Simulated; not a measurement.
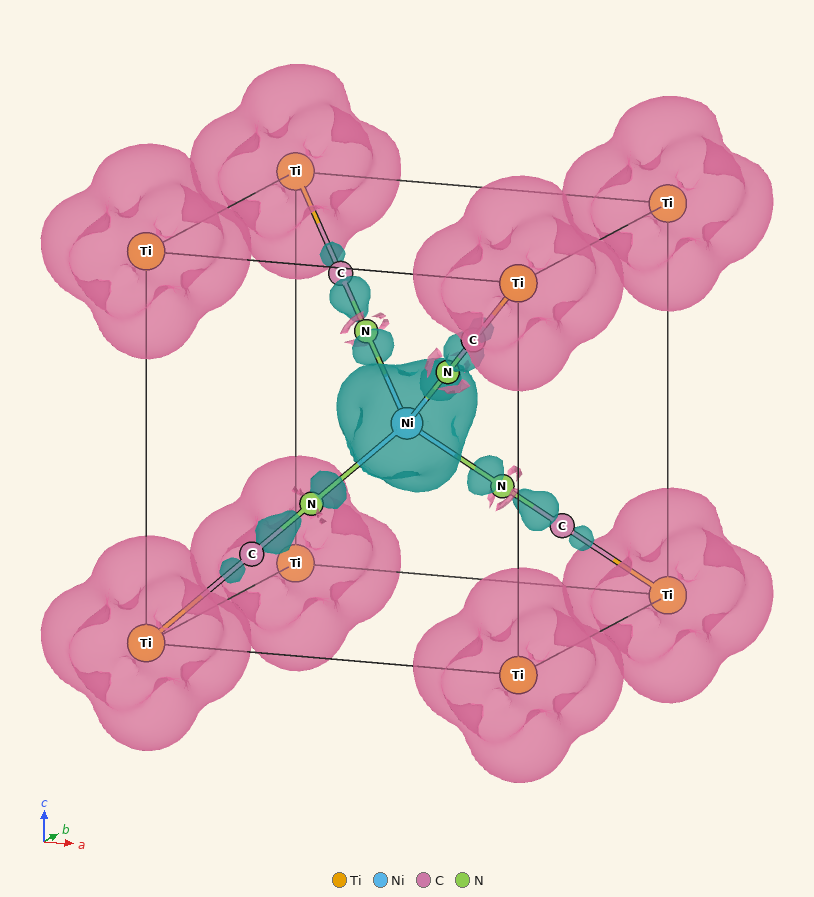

TiNiC4N4. Isosurfaces of the spin density at +0.015 (teal) and −0.015 e/Å³ (pink), seen slightly off an axis. Sticks mark near contacts.

Space group P-43m; a structure generated by program, which may or may not match a known phase; spin-polarised.

All numbers below come from an electronic-structure code, DFT PBE, scalar-relativistic, plane waves, PAW.

Where is the spin, and how is it ordered?

Answer. The largest spin moments sit on Ti: −0.5 μB; Ni: +0.8 μB in one cell of 10 atoms: ferrimagnetic (opposed moments on unlike sites) in this solution. The cell of the calculation (10 atoms) carries 0.0 μB of net spin moment.

Timing: the PBE cell relaxation behind this took 2.9 min (wall time) on one thread of Intel Xeon Platinum 8259CL (Skylake/Cascade Lake). Shared host; development build.
